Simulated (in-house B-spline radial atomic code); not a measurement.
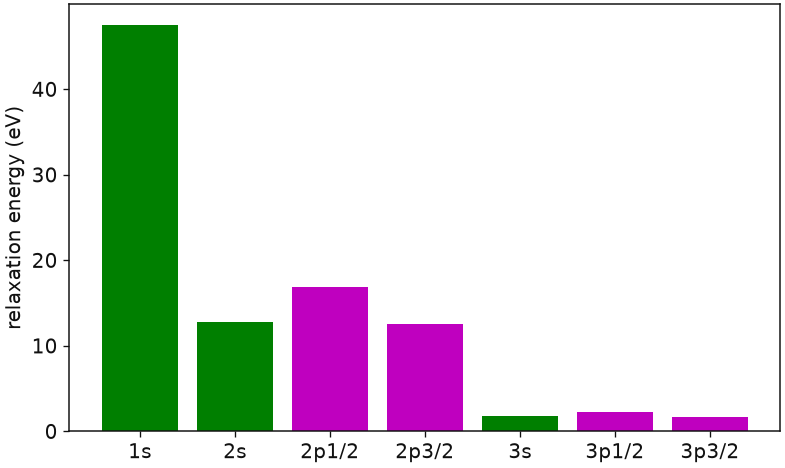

Am⁷⁴⁺ (Z = 95, 21 electrons); electrons: [Ar] 3d3 (open shells shared over both j by 2j + 1). Theory: Dirac-Hartree-Fock, average of configuration, Fermi nucleus, basis-set limit (computed with an in-house B-spline radial code). One electron is taken from each of the shells shown in turn, and the ion is relaxed; bars are coloured by l. The plot shows the relaxation energy, Koopmans' value −ε less the difference of self-consistent energies.

**Which hole relaxes most, and what are the binding energies?**

Among the shells shown the largest bar is that of 1s. 1s: −ε = 132.0 keV, relaxed 132.0 keV, relaxation 47.6 eV; 2s: −ε = 29.95 keV, relaxed 29.94 keV, relaxation 12.8 eV; 2p1/2: −ε = 29.14 keV, relaxed 29.13 keV, relaxation 16.9 eV; 2p3/2: −ε = 24.59 keV, relaxed 24.57 keV, relaxation 12.5 eV; 3s: −ε = 11.51 keV, relaxed 11.51 keV, relaxation 1.78 eV; 3p1/2: −ε = 11.17 keV, relaxed 11.17 keV, relaxation 2.31 eV; 3p3/2: −ε = 9988 eV, relaxed 9987 eV, relaxation 1.63 eV.

Cost: 8 timed runs behind this needed 0.36 to 0.61 s of wall time each (median 0.38 s), on one thread (processor not recorded).
